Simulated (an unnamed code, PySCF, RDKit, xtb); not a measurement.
# SnH2O: a search for the lowest isomer, part 2 of 2

Given the formula SnH2O and nothing else, which arrangement of the atoms is the most stable in the gas at 298.15 K, and what are its properties?

xtb, the unnamed code and PySCF; isolated molecules.

## 13. Frequencies after a tight-binding relaxation (GFN2-xTB)

Contents of start.xyz:

```xyz
4
c022
O      0.035858     1.448812     1.241661
Sn    -1.639179     0.762920     0.358897
H     -0.835503     0.445728    -1.237500
H      0.809355     1.448970     0.660032
```

Run with:

```sh
$ xtb start.xyz --gfn 2 --ohess tight
```

What it wrote, shortened:

```text
* xtb version 6.7.1
[...]
          :  # basis functions                  16          :
[...]
          :  # electrons                        12          :
[...]
          :  Hamiltonian                  GFN2-xTB          :
[...]
          :  net charge                          0          :
          :  unpaired electrons                  0          :
[...]
   *** convergence criteria satisfied after 12 iterations ***
[...]
   *** GEOMETRY OPTIMIZATION CONVERGED AFTER 9 ITERATIONS ***
[...]
   *** convergence criteria satisfied after 3 iterations ***
[...]
         ::                     SUMMARY                     ::
         :::::::::::::::::::::::::::::::::::::::::::::::::::::
         :: total energy              -7.220097755871 Eh    ::
         :: gradient norm              0.000015544949 Eh/a0 ::
         :: HOMO-LUMO gap              3.498027802760 eV    ::
         ::.................................................::
         :: SCC energy                -7.239124817528 Eh    ::
         :: -> isotropic ES            0.022809646511 Eh    ::
         :: -> anisotropic ES          0.006054206801 Eh    ::
         :: -> anisotropic XC         -0.001343279619 Eh    ::
         :: -> dispersion             -0.001591385358 Eh    ::
         :: repulsion energy           0.019027061657 Eh    ::
         :: add. restraining           0.000000000000 Eh    ::
         :: total charge               0.000000000000 e     ::
         :::::::::::::::::::::::::::::::::::::::::::::::::::::
[...]
         6        2.0000           -0.3844530             -10.4615 (HOMO)
         7                         -0.2559029              -6.9635 (LUMO)
[...]
     #   Z          covCN         q      C6AA      α(0)
     1   8 O        1.572    -0.526    23.513     6.543
     2  50 Sn       1.568     0.424   446.614    45.511
     3   1 H        0.801    -0.204    11.308     5.283
     4   1 H        0.807     0.306     0.704     1.318
[...]
molecular dipole:
                 x           y           z       tot (Debye)
 q only:       -0.465      -0.084       0.087
   full:       -1.064      -0.076       0.563       3.066
molecular quadrupole (traceless):
[...]
          | TOTAL ENERGY               -7.220097755871 Eh   |
          | TOTAL ENTHALPY             -7.200150875197 Eh   |
          | TOTAL FREE ENERGY          -7.231222746426 Eh   |
          | GRADIENT NORM               0.000015566263 Eh/α |
[...]
```

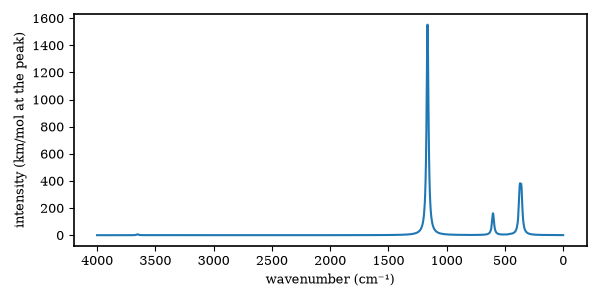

Harmonic infrared spectrum, unscaled, lines broadened by 10 cm⁻¹.

## 14. Electronic excitations (TD-CAM-B3LYP/def2-SVPD)

An in-house driver calls PySCF's response routines at TD-CAM-B3LYP/def2-SVPD; it has no typed input.

What it wrote:

```text
coarse grid: 18152 points
cycle   1  E = -289.7998622726  dE = -2.235e+01  |g| = 2.053e+00  |ddm| = 8.452e+00
cycle   2  E = -290.3044739206  dE = -5.046e-01  |g| = 1.406e+00  |ddm| = 7.420e+00
cycle   3  E = -290.6293440231  dE = -3.249e-01  |g| = 6.471e-02  |ddm| = 2.080e+00
cycle   4  E = -290.6296756052  dE = -3.316e-04  |g| = 6.384e-02  |ddm| = 1.617e-01
cycle   5  E = -290.6303932123  dE = -7.176e-04  |g| = 1.310e-02  |ddm| = 5.854e-02
cycle   6  E = -290.6304433808  dE = -5.017e-05  |g| = 2.706e-03  |ddm| = 1.941e-02
cycle   7  E = -290.6304460269  dE = -2.646e-06  |g| = 5.002e-04  |ddm| = 5.835e-03
final grid: 36000 points
cycle   8  E = -290.6304503808  dE = -8.093e-08  |g| = 5.959e-04  |ddm| = 1.708e-03
cycle   9  E = -290.6304502696  dE =  1.112e-07  |g| = 1.020e-03  |ddm| = 1.138e-03
cycle  10  E = -290.6304504662  dE = -1.967e-07  |g| = 3.590e-05  |ddm| = 7.601e-04
cycle  11  E = -290.6304504678  dE = -1.590e-09  |g| = 1.251e-05  |ddm| = 1.498e-04
cycle  12  E = -290.6304504680  dE = -1.141e-10  |g| = 1.126e-06  |ddm| = 4.270e-05
converged SCF energy = -290.6304504680

Static polarisability (au): isotropic 48.705, principal 39.957 51.991 54.167

Singlet excitations
state   eV       nm        f      main configurations
  1   3.0909    401.1   0.01830   H->L 0.99
  2   4.9508    250.4   0.01935   H-1->L 0.98
  3   5.3141    233.3   0.03857   H->L+1 0.89
  4   5.5934    221.7   0.02992   H-2->L 0.87
  5   6.3709    194.6   0.27540   H->L+2 0.94
  6   6.9832    177.5   0.02221   H-2->L+1 0.95
  7   7.3602    168.5   0.20467   H-1->L+1 0.85
  8   7.5899    163.4   0.33838   H->L+3 0.87

Triplet excitations (Tamm-Dancoff, eV): 2.1639 4.4705 4.5096
```

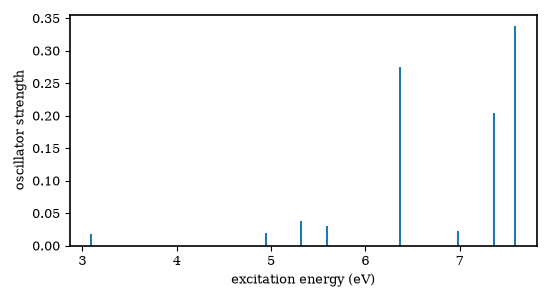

Vertical excitations as sticks.

The roots found:

| excited state | energy (eV) | strength |
| --- | --- | --- |
| 1 | 3.091 | 0.0183 |
| 2 | 4.951 | 0.0193 |
| 3 | 5.314 | 0.0386 |
| 4 | 5.593 | 0.0299 |
| 5 | 6.371 | 0.2754 |
| 6 | 6.983 | 0.0222 |
| 7 | 7.360 | 0.2047 |
| 8 | 7.590 | 0.3384 |

## 15. The cation at the same geometry (PBE0/def2-TZVPD)

Contents of input.yaml:

```yaml
crystal:
  periodic: [false, false, false]
  atoms:
    - {symbol: O, position_ang: [0.035858, 1.448812, 1.241661]}
    - {symbol: Sn, position_ang: [-1.639179, 0.762920, 0.358897]}
    - {symbol: H, position_ang: [-0.835503, 0.445728, -1.237500]}
    - {symbol: H, position_ang: [0.809355, 1.448970, 0.660032]}
basis:
  gaussian:
    orbitals: def2-TZVPD
total_charge: 1
magnetization:
  spin_polarized: true
  initial_magnetization: 1
hamiltonian:
  xc: pbe0
```

Run with:

```sh
$ dft run input.yaml --threads 1 --pin off --max-ram 2610MiB --events-out events.jsonl --progress --plain --runs-dir runs
```

What it wrote:

```text
Warning: RAYON_NUM_THREADS=1 ignored (pool sized by the plan → 1); use --threads N
[... 2 set-up lines as earlier in the session ...]
  parameter a = 0.25
  parameter kappa = 0.804
  parameter beta = 0.06672455060314922
  exchange = (1 - a)*pbe_x(kappa = kappa, mu = beta*pi^2/3) + a*exact_x
  correlation = pbe_c(beta = beta)
774 factors; their error is unknown
mean field evaluation 1: about -7879.3780 eV, gradient 7.8e1 eV
mean field evaluation 2: about -7673.4640 eV, gradient 1.5e2 eV
mean field evaluation 4: about -7899.7777 eV, gradient 1.7e1 eV
mean field evaluation 8: about -7900.7619 eV, gradient 1.3e-1 eV
mean field evaluation 16: about -7900.8434 eV, gradient 8.6e-4 eV
mean field -7900.84341948 eV, -290.3506402821 hartree, gradient 3.9e-5 eV, S^2 0.764673; 0 other end points of the search recorded, 0 dependent functions left out
reference -7900.84345381 eV, -290.3506415436 hartree; 16, 15 occupied and 98, 99 virtual orbitals, 774 factors
Total energy: -7900.84345381 eV, -290.3506415436 hartree
```

Run time: 13 s. Hardware: 1 thread of AMD EPYC (Zen 3), shared host.

Difference from the parent: 9.20 eV.

## 16. The anion at the same geometry (PBE0/def2-TZVPD)

input.yaml: that of step 15 with these lines changed.

```diff
@@ -10,3 +10,3 @@
     orbitals: def2-TZVPD
-total_charge: 1
+total_charge: -1
 magnetization:
@@ -15,2 +15,4 @@
 hamiltonian:
-  xc: pbe0
+  xc: {name: PBE0}
+scf:
+  lower_state_search: off
```

Run with:

```sh
$ dft run input.yaml --threads 1 --pin off --max-ram 2610MiB --events-out events.jsonl --progress --plain --runs-dir runs
```

What it wrote, shortened:

```text
Warning: RAYON_NUM_THREADS=1 ignored (pool sized by the plan → 1); use --threads N
[... 2 set-up lines as earlier in the session ...]
[...]
774 factors; their error is unknown
[...]
mean field -7910.80359923 eV, -290.7166701366 hartree, gradient 4.1e-6 eV, S^2 0.755026; 0 other end points of the search recorded, 0 dependent functions left out
reference -7910.80362871 eV, -290.7166712197 hartree; 17, 16 occupied and 97, 98 virtual orbitals, 774 factors
Total energy: -7910.80362871 eV, -290.7166712197 hartree
Checks for a lower state left out: stability, starts, cluster_reference, orbital_swaps, neighbouring_geometries, increment
```

Wall time 7.5 s (1 thread of AMD EPYC (Zen 3), shared host).

Parent less the species with the added electron: 0.76 eV.

## 17. The triplet at the same geometry (PBE0/def2-TZVPD)

Contents of input.yaml:

```yaml
crystal:
  periodic: [false, false, false]
  atoms:
    - symbol: O
      position_ang: [0.035858, 1.448812, 1.241661]
    - symbol: Sn
      position_ang: [-1.639179, 0.762920, 0.358897]
    - symbol: H
      position_ang: [-0.835503, 0.445728, -1.237500]
    - symbol: H
      position_ang: [0.809355, 1.448970, 0.660032]
basis:
  gaussian:
    orbitals: def2-TZVPD
hamiltonian:
  xc: {name: PBE0}
magnetization:
  spin_polarized: true
  initial_magnetization: 2
```

Run with:

```sh
$ dft run input.yaml --threads 1 --pin off --max-ram 2610MiB --events-out events.jsonl --progress --plain --runs-dir runs
```

What it wrote, shortened:

```text
Warning: RAYON_NUM_THREADS=1 ignored (pool sized by the plan → 1); use --threads N
[... 7 set-up lines as earlier in the session ...]
774 factors; their error is unknown
mean field evaluation 1: about -7901.4522 eV, gradient 4.2e1 eV
mean field evaluation 2: about -7803.3516 eV, gradient 1.2e2 eV
mean field evaluation 4: about -7907.6377 eV, gradient 5.1e0 eV
mean field evaluation 8: about -7907.7227 eV, gradient 1.2e-1 eV
mean field evaluation 16: about -7907.8048 eV, gradient 2.0e-3 eV
mean field -7907.80480876 eV, -290.6064666192 hartree, gradient 1.2e-5 eV, S^2 2.008070; 0 other end points of the search recorded, 0 dependent functions left out
reference -7907.80484312 eV, -290.6064678820 hartree; 17, 15 occupied and 97, 99 virtual orbitals, 774 factors
Total energy: -7907.80484312 eV, -290.6064678820 hartree
```

It took 12 s on 1 thread of AMD EPYC (Zen 3), shared host.

It lies 2.24 eV above the singlet.

## 18. Stability of the closed-shell solution (PBE0/def2-SVP)

Contents of job.py:

```python
from pyscf import gto, dft

mol = gto.Mole()
mol.atom = '''
O      0.035858     1.448812     1.241661
Sn    -1.639179     0.762920     0.358897
H     -0.835503     0.445728    -1.237500
H      0.809355     1.448970     0.660032
'''
mol.verbose = 3
mol.basis = 'def2-svp'
mol.max_memory = 1860
mol.ecp = {'Sn': 'def2-svp'}
mol.build()

ks = dft.RKS(mol)
ks.xc = 'pbe0'
ks = ks.density_fit(auxbasis='def2-universal-jkfit')
ks.max_cycle = 100
ks.grids.level = 3
ks.kernel()
if not ks.converged:
    ks = ks.newton().run(ks.mo_coeff, ks.mo_occ)

energy = ks.e_tot
print('Final energy', energy)
mo_i, mo_e, stable_i, stable_e = ks.stability(internal=True, external=True, return_status=True)
print('stable: internal', stable_i, 'external', stable_e)
```

Run with:

```sh
$ OMP_NUM_THREADS=1 python job.py
```

What it wrote:

```text
converged SCF energy = -290.578543249264
Final energy -290.5785432492638
<class 'pyscf.df.df_jk.DFRKS'> wavefunction is stable in the internal stability analysis
<class 'pyscf.df.df_jk.DFRKS'> wavefunction is stable in the real -> complex stability analysis
<class 'pyscf.df.df_jk.DFRKS'> wavefunction is stable in the RHF/RKS -> UHF/UKS stability analysis
stable: internal True external True
```

## 19. Results

The summary covers parts 1 to 2.

| quantity | value |
| --- | --- |
| lowest structure found | [OH][SnH], singlet, Cs |
| next finalist | [OH][SnH], singlet, 0.6 kcal/mol higher in G |
| share at equilibrium, among the finalists | 72.4 % |
| funnel | 13 starts, 5 minima at GFN2-xTB, 6 screening runs, 3 relaxed, 3 ranked |
| harmonic wavenumbers, lowest and highest (B3LYP-D3(BJ)/def2-SVP) | 538 and 3822 cm⁻¹ |
| rotational constants, same geometry | 4.199, 0.2717, 0.2552 cm⁻¹ |
| dipole moment (PBE0/def2-TZVPD) | 1.45 D |
| HOMO energy (PBE0/def2-TZVPD) | -6.93 eV |
| LUMO energy (PBE0/def2-TZVPD) | -2.55 eV |
| HOMO–LUMO gap (PBE0/def2-TZVPD) | 4.37 eV |
| lowest excitation (TD-CAM-B3LYP/def2-SVPD) | 3.09 eV (f = 0.018) |
| strongest of the states computed, same level | 7.59 eV (f = 0.338) |
| lowest triplet excitation, same level, Tamm-Dancoff | 2.16 eV |
| vertical ionisation energy | 9.20 eV |
| vertical electron affinity | 0.76 eV |
| vertical triplet less singlet | +2.24 eV |

`[OH][SnH]` comes out lowest. The next finalist is drawn with the same bonds. At 0.6 kcal/mol the two aren't resolved. HF/STO-3G, r2SCAN-D4/def2-SVP, B3LYP-D3(BJ)/def2-SVP, HF/def2-TZVPP and MP2/def2-TZVPP already put its bonding pattern lowest among the structures in one piece. Spin-orbit coupling, which matters for elements this heavy, is left out. The search is not exhaustive (a finite list of starts, one conformer a finalist), so a lower isomer can't be ruled out.
